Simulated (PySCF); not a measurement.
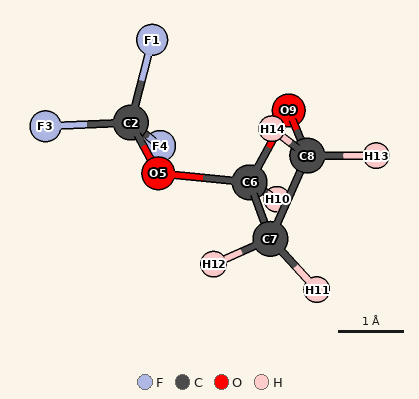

Figure 1. The input geometry (ball-and-stick view, seen at a tilt; atoms are numbered from 1 in the order of the input). Bond lengths as drawn: C–C 1.53 Å, C–F 1.33 to 1.35 Å, C–H 1.08 to 1.10 Å and C–O 1.32 to 1.44 Å.

# Run report: C4H5F3O2, spin–spin coupling calculation

System: C4H5F3O2.
Method: HF/LANL2DZ indirect spin-spin coupling, non-relativistic, gas phase (PySCF 2.14.0).

Some settings of this run were made unusual or wrong on purpose. The geometry comes from this level: GFN2-xTB. Figures and captions count atoms from 1; the log counts them from 0 in places.

## What the program printed
```
damping 2.00 in the first 6 cycles
final grid: 128920 points
cycle   1  E = -601.9799319143  dE =  2.674e+00  |g| = 1.028e+00  |ddm| = 3.776e+00
cycle   2  E = -600.6994231603  dE =  1.281e+00  |g| = 2.311e+00  |ddm| = 1.659e+00
cycle   3  E = -591.3777342119  dE =  9.322e+00  |g| = 5.068e+00  |ddm| = 1.793e+01
cycle   4  E = -556.5176477472  dE =  3.486e+01  |g| = 8.695e+00  |ddm| = 2.941e+01
cycle   5  E = -447.6043096456  dE =  1.089e+02  |g| = 1.411e+01  |ddm| = 4.974e+01
cycle   6  E = -429.5464573907  dE =  1.806e+01  |g| = 9.444e+00  |ddm| = 8.060e+01
cycle   7  E = -415.9523779873  dE =  1.359e+01  |g| = 7.445e+00  |ddm| = 7.430e+01
cycle   8  E = -430.0809979325  dE = -1.413e+01  |g| = 9.299e+00  |ddm| = 5.173e+01
cycle   9  E = -596.0757327315  dE = -1.660e+02  |g| = 4.777e+00  |ddm| = 3.769e+01
cycle  10  E = -601.9584957423  dE = -5.883e+00  |g| = 1.055e+00  |ddm| = 4.855e+00
cycle  11  E = -602.2383084675  dE = -2.798e-01  |g| = 3.896e-01  |ddm| = 1.391e+00
cycle  12  E = -602.2582439107  dE = -1.994e-02  |g| = 2.936e-01  |ddm| = 4.463e-01
cycle  13  E = -602.2747713360  dE = -1.653e-02  |g| = 1.753e-01  |ddm| = 2.558e-01
cycle  14  E = -602.2822200102  dE = -7.449e-03  |g| = 7.056e-02  |ddm| = 2.034e-01
cycle  15  E = -602.2835350891  dE = -1.315e-03  |g| = 2.254e-02  |ddm| = 8.602e-02
cycle  16  E = -602.2836972288  dE = -1.621e-04  |g| = 5.408e-03  |ddm| = 3.268e-02
cycle  17  E = -602.2837134856  dE = -1.626e-05  |g| = 1.361e-03  |ddm| = 1.283e-02
cycle  18  E = -602.2837144609  dE = -9.752e-07  |g| = 4.659e-04  |ddm| = 3.320e-03
cycle  19  E = -602.2837145464  dE = -8.555e-08  |g| = 1.492e-04  |ddm| = 9.001e-04
cycle  20  E = -602.2837145554  dE = -9.008e-09  |g| = 3.810e-05  |ddm| = 3.181e-04
cycle  21  E = -602.2837145562  dE = -7.835e-10  |g| = 1.340e-05  |ddm| = 8.086e-05
converged SCF energy = -602.2837145562

Indirect spin-spin couplings (Hz)
  i      j    bonds     total        FC       PSO       DSO        SD
  0 F    1 C    1   -206.689  -182.969   -36.108     1.963    10.426
  0 F    2 F    2    243.383   215.415   -33.130     0.425    60.673
  0 F    3 F    2    215.674   219.545   -65.695     0.571    61.254
  0 F    4 O    2    -20.457   -19.791     4.528    -0.088    -5.107
  0 F    5 C    3     -2.009    -1.909    -0.038     0.154    -0.215
  0 F    6 C    4      0.725     0.792     0.154    -0.226     0.005
  0 F    8 O    4     -4.049    -3.378    -0.466    -0.173    -0.032
  0 F    9 H    4      1.689     1.349     0.816    -0.104    -0.372
  0 F   10 H    5     -0.884    -0.179     0.467    -1.124    -0.048
  0 F   11 H    5     -0.710    -0.310     0.405    -0.837     0.031
  0 F   12 H    6     -0.612     0.127     0.089    -0.835     0.007
  0 F   13 H    6     -0.369    -0.005    -0.174    -0.151    -0.039
  1 C    2 F    1   -140.459  -116.062   -37.129     1.925    10.807
  1 C    3 F    1   -189.945  -173.200   -30.594     1.934    11.914
  1 C    9 H    3      1.603     1.388    -0.163     0.377         -
  1 C   10 H    4      0.195     0.328     0.109    -0.242         -
  1 C   11 H    4     -0.568    -0.553     0.124    -0.139         -
  2 F    3 F    2    258.370   221.543   -24.104     0.409    60.521
  2 F    4 O    2    -54.190   -59.867     6.361    -0.125    -0.560
  2 F    5 C    3      7.170     5.713     0.420    -0.325     1.362
  2 F    6 C    4     -0.663    -0.585     0.089    -0.217     0.050
  2 F    8 O    4     -0.789    -1.134     0.434     0.137    -0.226
  2 F    9 H    4     -1.648    -1.001     0.725    -1.324    -0.047
  2 F   10 H    5      0.713     1.218     0.479    -1.004     0.020
  2 F   11 H    5      0.479     0.708     0.232    -0.360    -0.101
  2 F   12 H    6     -0.173     0.416     0.498    -1.118     0.032
  2 F   13 H    6     -0.420    -0.162     0.337    -0.549    -0.047
  3 F    4 O    2    -15.660   -17.072     6.692    -0.089    -5.191
  3 F    5 C    3      3.985     4.687    -0.791     0.248    -0.159
  3 F    6 C    4     -0.271    -0.253     0.188    -0.174    -0.031
  3 F    8 O    4      0.207     0.272    -0.182     0.022     0.095
  3 F    9 H    4     -1.774    -2.486    -0.926     2.024    -0.386
  3 F   12 H    6     -0.676    -0.086     0.367    -0.914    -0.043
  3 F   13 H    6     -0.437     0.074     0.536    -1.029    -0.018
  4 O    9 H    2     -2.109    -2.002    -0.000    -0.106         -
  4 O   10 H    3     -6.246    -6.268    -0.096     0.118         -
  4 O   11 H    3     -5.457    -5.122    -0.096    -0.239         -
  4 O   12 H    4     -0.960    -1.087    -0.074     0.201         -
  4 O   13 H    4      0.564     0.601    -0.019    -0.018         -
  5 C    9 H    1    235.179   233.891    -0.299     1.587         -
  5 C   10 H    2    -14.053   -14.230     0.122     0.054         -
  5 C   11 H    2    -19.413   -19.720     0.231     0.076         -
  5 C   12 H    3      7.243     7.601    -0.029    -0.329         -
  5 C   13 H    3      4.441     4.833    -0.117    -0.276         -
  6 C    9 H    2    -10.078   -10.118     0.121    -0.081         -
  6 C   10 H    1    192.299   190.854     0.426     1.018         -
  6 C   11 H    1    196.325   194.959     0.306     1.060         -
  6 C   12 H    2    -13.292   -13.334     0.204    -0.162         -
  6 C   13 H    2    -12.981   -13.036     0.195    -0.140         -
  7 C    9 H    3      6.654     7.027     0.034    -0.407         -
  7 C   10 H    2    -15.984   -16.014     0.169    -0.140         -
  7 C   11 H    2    -16.769   -16.839     0.183    -0.113         -
  7 C   12 H    1    202.903   202.014    -0.147     1.036         -
  7 C   13 H    1    203.497   202.607    -0.165     1.054         -
  8 O    9 H    2     -9.260    -9.020    -0.233    -0.007         -
  8 O   10 H    3     -1.726    -1.857    -0.053     0.184         -
  8 O   11 H    3     -1.770    -1.939    -0.033     0.202         -
  8 O   12 H    2     -5.018    -4.115    -0.949     0.046         -
  8 O   13 H    2     -4.828    -3.980    -0.889     0.041         -
  9 H   10 H    3      9.472     9.101    -0.059     0.429         -
  9 H   11 H    3      4.134     5.372     0.614    -1.852         -
  9 H   12 H    4     -1.392    -0.577     0.291    -1.106         -
  9 H   13 H    4     -1.392     0.345     0.653    -2.391         -
 10 H   11 H    2    -32.528   -31.179     0.802    -2.150         -
 10 H   12 H    3     12.384    12.313    -0.027     0.097         -
 10 H   13 H    3      9.047    10.642     0.657    -2.253         -
 11 H   12 H    3      7.148     8.657     0.646    -2.155         -
 11 H   13 H    3     12.759    12.545    -0.048     0.262         -
 12 H   13 H    2    -27.088   -25.646     0.681    -2.122         -
```

This output came from the following input.

## Input
```
{"job": {"kind": "j", "xc": "HF", "basis": "LANL2DZ", "scf": {"aux": "cc-pvdz-ri", "damp": 2.0, "max_cycle": 95}}, "charge": 0, "multiplicity": 1}
F     -1.728030     0.913981     2.081274
C     -2.080344     0.380117     0.908727
F     -3.153282    -0.372816     1.130413
F     -2.484447     1.415365     0.147017
O     -1.146758    -0.358847     0.332195
C      0.050063     0.317864    -0.073326
C      1.047202    -0.682894    -0.649822
C      1.873593    -0.341481     0.596704
O      0.892857     0.630468     0.997751
H     -0.227369     1.195154    -0.670287
H      1.485808    -0.391477    -1.598326
H      0.659406    -1.695024    -0.696333
H      2.841008     0.129576     0.418507
H      1.969615    -1.140457     1.333365
```

The first line tells a small driver script what to run in PySCF; the rest is the geometry in Å.

Run as:
```bash
OMP_NUM_THREADS=1 python <driver script> task.json out
```

## Outcome

| quantity | value |
| --- | --- |
| outcome | converged |
| total energy | −602.283715 hartree |
| HOMO | −12.68 eV |
| LUMO | 5.18 eV |
| dipole moment | 5.18 D |
| hardware | 1 CPU thread, shared host |
| wall time | 5.7 s |
| peak memory | 0.54 GiB |

## Diagnosis

Some settings of this run were drawn to be unusual or wrong. It converged; results that depend on the unusual settings are not reference values.

Hardware used: one thread of Arm Neoverse V1. The machine was shared with other jobs.
